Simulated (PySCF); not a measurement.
## Electronic structure of C5H11NO2Si in real space

```xyz
20

N    -2.5855    0.3705   -0.9434
C    -2.5704   -0.1901    0.3967
C    -1.2568   -0.9228    0.6471
Si    0.2371    0.2360    0.6173
C     1.2071    0.4327   -1.0127
C     2.6480    0.2513   -0.5439
C     2.6729   -0.5246    0.7588
O     3.6336   -1.0716    1.2141
O     1.4955   -0.5188    1.3912
H    -3.4830    0.8021   -1.1364
H    -1.8716    1.0857   -1.0306
H    -2.7148    0.5680    1.1849
H    -3.4028   -0.8975    0.4587
H    -1.3109   -1.4161    1.6175
H    -1.1558   -1.7045   -0.1071
H     0.0376    1.5084    1.3211
H     0.9421   -0.3498   -1.7244
H     1.0805    1.3828   -1.5259
H     3.1039    1.2183   -0.3160
H     3.2881   -0.2493   -1.2700
```

Geometry: GFN2-xTB.

Theory: PBE0/pcSseg-1, SCF density, gas phase, non-relativistic (PySCF).

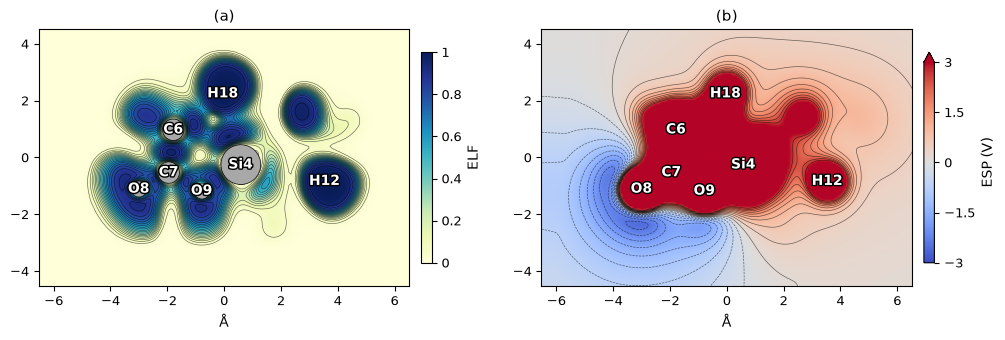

Figure 1. (a) ELF; (b) electrostatic potential on the plane of atoms C6, C7 and O8. Grey discs cover the atomic cores in the ELF map.

> Describe what can be read from this map.

- The section cuts through Si, C, O and H sites.
- C–O (1.20 Å): the ELF peaks at about 0.85 between the atoms; a short, multiple covalent bond.
- C–C (1.52 Å): the ELF peaks at about 0.95 between the atoms, as expected for localised, covalent bonding.
- Si–O (1.66 Å): the ELF peaks at about 0.90 between the atoms, as expected for a polar covalent bond.
- C–O (1.34 Å): the ELF peaks at about 0.85 between the atoms (a shared but strongly polarised pair).
- The ELF also peaks beside O8 and O9, away from the bonds: lone-pair regions.
- In this plane, outside the dense part of the molecule, the potential is most negative (−2.5 V) near O8.

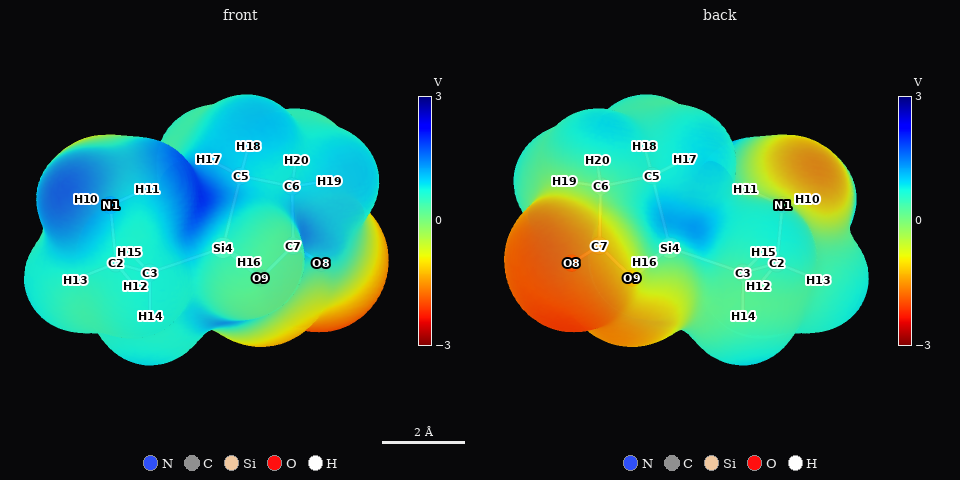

Figure 2. The electrostatic potential painted on the density surface at 0.002 e/bohr³, seen from the front and from behind; the colour scale runs from red (negative) to blue (positive).

> Describe the electrostatic potential map.

The most negative region (about −2.1 V) lies over O8, the most positive (about +1.9 V) over Si4 and H11. O8 is a likely acceptor of a hydrogen bond.

> What dipole moment does the calculation give?

Its dipole moment is 5.21 D.

The PBE0/pcSseg-1 NMR shielding run behind this (20 atoms in its input) took 92 s of wall time on one thread of Intel Xeon at 2.7 GHz, with a peak memory of 1 GiB. The host was shared with other jobs.
